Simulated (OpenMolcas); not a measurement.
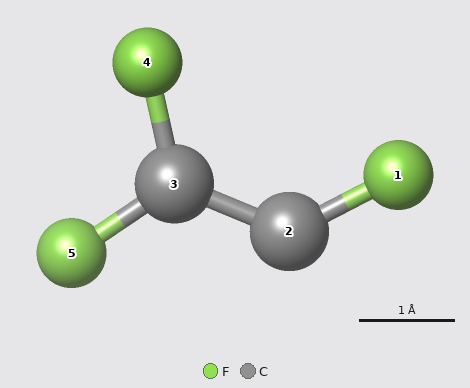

Figure 1. The structure (ball-and-stick view, seen on its broad side; atoms are numbered from 1 in the order of the input). Bond lengths as drawn: C–C 1.31 Å and C–F 1.30 to 1.32 Å.

# Single-point calculation, with input and output: C2F3 (part 1 of 2)

C2F3, multiplicity 2, computed with HF/ANO-R0, ROHF, sfX2C (OpenMolcas 26.06).

The geometry comes from this level: PBE0-D4/def2-TZVP.

**The input**
```
&GATEWAY
 Coord = geom.xyz
 Basis = ANO-R0
 Group = NoSym

&SEWARD

&SCF
 UHF
 Spin = 2
 PrOrbitals = 0

&RASSCF
 FileOrb = $Project.UnaOrb
 Spin = 2
 Nactel = 1 0 0
 Inactive = 19
 Ras2 = 1
 OutOrbitals = Canonical
 OrbListing = Nothing
```

**File geom.xyz**
```
5

F      0.577720    -1.033470     1.511080
C      0.506940     0.038840     0.785720
C     -0.126500     0.247860    -0.343200
F     -0.848620    -0.650470    -0.980670
F     -0.109540     1.397240    -0.972920
```

Launched with:
```bash
export MOLCAS_MEM=1860
pymolcas step1.inp > step1.log
```

**What the program printed**
```
--- Start Module: gateway ---

                                              &GATEWAY

                       available to each process: 1.9 GB of memory, 1 thread

++    Symmetry information:
      ---------------------

                    Character Table for C1

                             E
                    a        1  x, y, xy, Rz, z, xz, Ry, yz, Rx, I
--

++    Basis set information:
      ----------------------

      Basis set label: F.ANO-R...2S1P.

      Electronic valence basis set:
      ------------------
      Associated Effective Charge   9.000000 au
      Associated Actual Charge      9.000000 au
      Nuclear Model: Finite nucleus - Gaussian distribution
        Gaussian exponent, Xi/bohr**(-2):  5.35469E+08

      Shell  nPrim  nBasis  Cartesian Spherical Contaminant
         s      13       2        X
         p       8       1        X

      Basis set label: C.ANO-R...2S1P.

      Electronic valence basis set:
      ------------------
      Associated Effective Charge   6.000000 au
      Associated Actual Charge      6.000000 au
      Nuclear Model: Finite nucleus - Gaussian distribution
        Gaussian exponent, Xi/bohr**(-2):  6.80775E+08

      Shell  nPrim  nBasis  Cartesian Spherical Contaminant
         s      12       2        X
         p       7       1        X

      Basis set label: F.ANO-R...2S1P.

      Electronic valence basis set:
      ------------------
      Associated Effective Charge   9.000000 au
      Associated Actual Charge      9.000000 au
      Nuclear Model: Finite nucleus - Gaussian distribution
        Gaussian exponent, Xi/bohr**(-2):  5.35469E+08

      Shell  nPrim  nBasis  Cartesian Spherical Contaminant
         s      13       2        X
         p       8       1        X
--

++    Molecular structure info:
      -------------------------

                    ************************************************
                    **** Cartesian Coordinates / bohr, angstrom ****
                    ************************************************

     Center  Label                x              y              z                     x              y              z
        1      F1               1.091733      -1.952975       2.855527              0.577720      -1.033470       1.511080
        2      C2               0.957978       0.073397       1.484796              0.506940       0.038840       0.785720
        3      C3              -0.239050       0.468388      -0.648554             -0.126500       0.247860      -0.343200
        4      F4              -1.603659      -1.229210      -1.853198             -0.848620      -0.650470      -0.980670
        5      F5              -0.207001       2.640401      -1.838552             -0.109540       1.397240      -0.972920

                    ***************************************
                    *    InterNuclear Distances / bohr    *
                    ***************************************

               1 F1            2 C2            3 C3            4 F4            5 F5
    1 F1       0.000000
    2 C2       2.450098        0.000000
    3 C3       4.462350        2.477917        0.000000
    4 F4       5.473670        4.404653        2.489008        0.000000
    5 F5       6.694789        4.357904        2.476846        4.113971        0.000000

                    *******************************************
                    *    InterNuclear Distances / angstrom    *
                    *******************************************

               1 F1            2 C2            3 C3            4 F4            5 F5
    1 F1       0.000000
    2 C2       1.296536        0.000000
    3 C3       2.361374        1.311257        0.000000
    4 F4       2.896542        2.330842        1.317126        0.000000
    5 F5       3.542730        2.306103        1.310690        2.177020        0.000000

                    **************************************
                    *    Valence Bond Angles / degree    *
                    **************************************
                          Atom centers                 Phi
                      1 F1       2 C2       3 C3       129.78
                      2 C2       3 C3       4 F4       124.95
                      2 C2       3 C3       5 F5       123.17
                      4 F4       3 C3       5 F5       111.88

           ***************************************************************
           *              Valence Dihedral Angles / degree               *
           ***************************************************************
                    Atom centers                       Phi1     Phi2     Theta
           1 F1       2 C2       3 C3       4 F4        129.78   124.95     0.01
           1 F1       2 C2       3 C3       5 F5        129.78   123.17  -180.00
--

            Nuclear Potential Energy            163.40394375 au

--- Stop Module: gateway /rc=_RC_ALL_IS_WELL_ ---

--- Start Module: seward ---

                                              &SEWARD

                       available to each process: 1.9 GB of memory, 1 thread

               SEWARD will generate:
                  Multipole Moment integrals up to order  2
                  Kinetic Energy integrals
                  Nuclear Attraction integrals (finite nuclei - Gaussian type)
                  One-Electron Hamiltonian integrals
                  Velocity integrals
                  Relativistic X2C integrals
                  Orbital angular momentum around ( -0.0621  -0.0468  -0.0723 )
                  Velocity quadrupole around ( -0.0621  -0.0468  -0.0723 )
                  Atomic mean-field integrals
                  Two-Electron Repulsion integrals

                   Integrals are discarded if absolute value <: 1.00E-14
                   Integral cutoff threshold is set to       <: 1.00E-16

            Nuclear Potential Energy            163.40394375 au

      Basis set specifications :
      Symmetry species         a
      Basis functions           25

--- Stop Module: seward /rc=_RC_ALL_IS_WELL_ ---
--- Module seward spent 1 second ---

--- Start Module: scf ---

                                                &SCF

                       available to each process: 1.9 GB of memory, 1 thread

++    Input section:
      --------------

      Header of the integral files:

      Cartesian coordinates in angstrom:
      -----------------------------------------------------
      No.  Label        X            Y            Z
      -----------------------------------------------------
       1   F1         0.57772000  -1.03347000   1.51108000
       2   C2         0.50694000   0.03884000   0.78572000
       3   C3        -0.12650000   0.24786000  -0.34320000
       4   F4        -0.84862000  -0.65047000  -0.98067000
       5   F5        -0.10954000   1.39724000  -0.97292000
      -----------------------------------------------------
      Nuclear repulsion energy =  163.40394375
--

++    Orbital specifications:
      -----------------------

      Symmetry species               1
                                     a
      Frozen orbitals                0
      Occupied orbitals alpha       20
      Occupied orbitals beta        19
      Secondary orbitals alpha       5
      Secondary orbitals beta        6
      Deleted orbitals               0
      Total number of orbitals      25
      Number of basis functions     25
--

      Molecular charge                           0.000

++    Optimization specifications:
      ----------------------------

      SCF Algorithm: Conventional USCF
      D(i)-D(i-1) density differences are used
      Number of density matrices in core                 5
      Maximum number of NDDO SCF iterations            400
      Maximum number of HF SCF iterations              400
      Threshold for SCF energy change             1.00E-09
      Threshold for density matrix                1.00E-04
      Threshold for Fock matrix                   1.50E-04
      Threshold for linear dependence             1.00E-09
      Threshold at which DIIS is turned on        1.50E-01
      Maximum depth in the DIIS procedure                5
      Maximum depth in the BFGS Hessian update          30
      Threshold at which QNR/C2DIIS is turned on  7.50E-02
      Threshold for Norm(delta) (QNR/C2DIIS)      1.00E-03
      All orbitals punched on: UHFORB
--

      Input vectors read from INPORB
      Orbital file label: *Guess orbitals

++ Convergence information
                               UHF SCF        iterations: Energy and convergence statistics

Iter     Tot. SCF        One-elec.       Two-elec.     Energy      Max Dij or  Max Fij      DNorm      TNorm      AccCon     Time
         Energy          Energy          Energy        Change      Delta Norm                                                in Sec.
   1  -373.523023941  -847.717661762   310.790694066   0.00E+00    3.26E-01*   1.50E-01*    8.86E+00   8.16E+01   None         0.
   2  -373.833862170  -846.131197299   308.893391376  -3.11E-01*   1.68E-01*   7.37E-02*    2.37E+00   8.14E+01   EDIIS        0.
   3  -373.868387828  -846.979192953   309.706861371  -3.45E-02*   3.90E-02*   2.14E-02*    6.89E-01   8.15E+01   EDIIS        0.
   4  -373.874199267  -846.826031326   309.547888305  -5.81E-03*   3.52E-02*   1.18E-02*    2.78E-01   8.15E+01   c2DIIS       0.
   5  -373.875951297  -846.923572170   309.643677119  -1.75E-03*   5.55E-02*   9.92E-03*    1.32E-01   8.15E+01   QNRc2DIIS    0.
   6  -373.876936712  -846.917866673   309.636986208  -9.85E-04*   4.06E-01*   9.68E-03*    9.48E-02   8.15E+01   QNRc2DIIS    0.
   7  -373.880381640  -846.987580033   309.703254640  -3.44E-03*   5.18E-02*   8.17E-03*    6.83E-01   8.15E+01   QNRc2DIIS    0.
   8  -373.881272100  -846.996461828   309.711245974  -8.90E-04*   2.05E-01*   5.79E-03*    9.11E-02   8.15E+01   QNRc2DIIS    0.
   9  -373.882192311  -847.012977822   309.726841757  -9.20E-04*   1.38E-01*   3.18E-03*    3.60E-01   8.15E+01   QNRc2DIIS    0.
  10  -373.882262562  -846.992475361   309.706269045  -7.03E-05*   3.04E-02*   2.39E-03*    2.39E-01   8.15E+01   QNRc2DIIS    0.
  11  -373.882344969  -846.996266695   309.709977973  -8.24E-05*   5.08E-02*   1.36E-03*    5.27E-02   8.15E+01   QNRc2DIIS    0.
  12  -373.882375032  -847.002031062   309.715712277  -3.01E-05*   1.55E-02*   6.68E-04*    8.87E-02   8.15E+01   QNRc2DIIS    0.
  13  -373.882382479  -846.999956183   309.713629951  -7.45E-06*   1.19E-03*   5.82E-05     2.71E-02   8.15E+01   QNRc2DIIS    0.
  14  -373.882382528  -847.000097538   309.713771257  -4.86E-08*   7.37E-04    5.06E-05     2.14E-03   8.15E+01   QNRc2DIIS    0.
  15  -373.882382568  -847.000052910   309.713726588  -4.03E-08*   4.66E-04    1.93E-05     1.31E-03   8.15E+01   QNRc2DIIS    0.
  16  -373.882382575  -846.999991223   309.713664894  -7.02E-09*   3.49E-05    2.03E-06     8.07E-04   8.15E+01   QNRc2DIIS    0.
  17  -373.882382575  -846.999987382   309.713661053  -9.71E-11    7.77E-06    5.24E-07     6.53E-05   8.15E+01   QNRc2DIIS    0.

       Convergence after  17 Iterations
--

 *****************************************************************************************************************************
 *                                             SCF/KS-DFT Program, Final results                                             *
 *                                                       Final Results                                                       *
 *****************************************************************************************************************************

::    Total SCF energy                               -373.8823825753
      One-electron energy                            -846.9999873820
      Two-electron energy                             309.7136610531
      Nuclear repulsion energy                        163.4039437536
      Kinetic energy (interpolated)                   381.6826818542
      Virial theorem                                    0.9795633922
      Total spin, S(S+1)                                1.0066778937
      Total spin, S                                     0.6210164556
      Max non-diagonal density matrix element           0.0000041969
      Max non-diagonal Fock matrix element              0.0000011743

      No orbitals printed

++    Static properties:
      ------------------

      LoProp Charges per center

                   F1       C2       C3       F4       F5
      Nuclear      9.0000   6.0000   6.0000   9.0000   9.0000
      Electronic  -9.0198  -5.9903  -5.8534  -9.0682  -9.0683

      Total       -0.0198   0.0097   0.1466  -0.0682  -0.0683
--

      No orbitals printed

++    Molecular charges:
      ------------------

      Mulliken charges per centre
      ---------------------------

                            F1                      C2                      C3                      F4                      F5
                     alpha        beta       alpha        beta       alpha        beta       alpha        beta       alpha        beta
      Total        4.5971      4.4978      3.6787      2.2103      2.5978      3.1768      4.5768      4.5428      4.5496      4.5722
      Total              9.0949                  5.8891                  5.7746                  9.1196                  9.1218

      Charge           -0.0949                  0.1109                  0.2254                 -0.1196                 -0.1218

      Total electronic charge=   39.000000

      Total            charge=   -0.000000
--

++    Static properties:
      ------------------

      LoProp Charges per center

                   F1       C2       C3       F4       F5
      Nuclear      9.0000   6.0000   6.0000   9.0000   9.0000
      Electronic  -9.0198  -5.9903  -5.8534  -9.0682  -9.0683

      Total       -0.0198   0.0097   0.1466  -0.0682  -0.0683
--

++    Natural Bond Order analysis
      ---------------------------
      Based on LoProp computed density
      -------------------------------------------------------------------------------------
      Atom A       Atom B       Bond Order
      -------------------------------------------------------------------------------------
      NBO located      0.999 non-bonded electrons on atom F1
      NBO located      0.959 non-bonded electrons on atom F1
      NBO located      0.995 non-bonded electrons on atom C2
      NBO located      0.996 non-bonded electrons on atom C3
      NBO located      0.999 non-bonded electrons on atom F4
      NBO located      0.999 non-bonded electrons on atom F5
      NBO located      0.963 non-bonded electrons on atom F5
      The remaining   13.694 electrons are to be considered as diffuse
--

++    Molecular orbitals:
      -------------------

      Title: Natural orbitals

      Molecular orbitals for symmetry species 1: a

          Orbital            1         2         3         4         5         6         7         8         9        10
          Energy          -26.1254  -26.0858  -26.0836  -11.5041  -11.3967   -1.5922   -1.5946   -1.5455   -0.7057   -0.6867
          Occ. No.          2.0000    2.0000    2.0000    2.0000    2.0000    2.0000    2.0000    2.0000    2.0000    2.0000
```

The OpenMolcas run behind this (5 atoms in its input) took 3.3 s of wall time on one thread of Arm Neoverse V2. The host was shared, so the time is rough.
